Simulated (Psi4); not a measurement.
Interaction calculation, with input and output: SiNH₅O₃

System: SiNH₅O₃, SMILES NO.O[Si]O.
Method: BLYP/def2-SVPD, RKS, dispersion D3(BJ) (Psi4 1.11).

The run did not end well. The geometry comes from this level: GFN2-xTB.

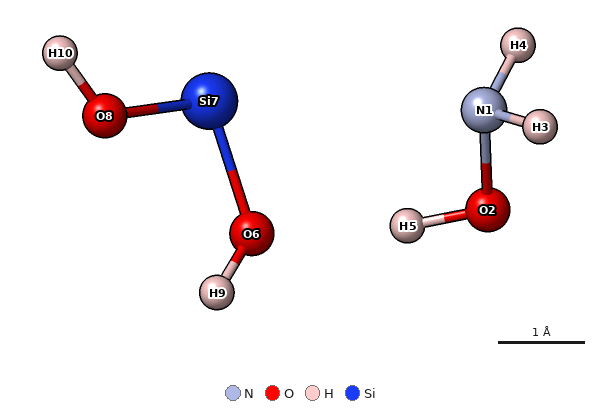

The input geometry (ball-and-stick view, seen at a tilt; atoms are numbered from 1 in the order of the input).

Input (calc.inp):
```
memory 1600 MB

molecule mol {
  0 1
  N      0.328890    -1.424460     1.249720
  O      1.135990    -0.316110     1.663310
  H      0.953680    -2.228920     1.277470
  H     -0.366090    -1.554320     1.985990
  H      0.911000     0.392050     1.027680
  --
  0 1
  O      0.338020     1.386900    -0.384480
  Si    -1.197250     0.911620    -0.632990
  O     -1.158310     0.802120    -2.282130
  H      0.959390     1.511100    -1.107160
  H     -1.905330     0.520030    -2.797410
  units angstrom
  symmetry c1
  no_reorient
  no_com
}

set basis def2-SVPD
set diis false
set scf_initial_accelerator none
set guess core
set maxiter 75

result, w = energy('blyp-d3(bj)', bsse_type='nocp', return_wfn=True)
```

Run as:
```bash
psi4 -n 1 calc.inp calc.out
```

Output:
```
Psi4 1.11 release

  //>>>>>>>>>>>>>>>>>>>>>>>>>>>>>>>>>>>//
  //   ManyBody Setup: N-Body Levels 2 //
  //<<<<<<<<<<<<<<<<<<<<<<<<<<<<<<<<<<<//

    Model chemistry "(auto)" (§A):          3
        Number of 1-body computations:      2 (nocp: 2, cp: 0, vmfc_compute: 0)
        Number of 2-body computations:      1 (nocp: 1, cp: 0, vmfc_compute: 0)
```

What the run reported:

- outcome: not converged
- hardware: 1 thread of Intel Xeon @ 2.50GHz (Skylake/Cascade Lake), 189 GiB of memory available, shared host
- wall time: 40 s
- peak memory: 0.39 GiB

What went wrong:

Some settings of this run were drawn to be unusual or wrong (diis set to false; scf_initial_accelerator set to none; guess set to core; maxiter set to 75). The run did not converge: “psi4.driver.p4util.exceptions.SCFConvergenceError: Could not converge SCF” Its last values are not results.
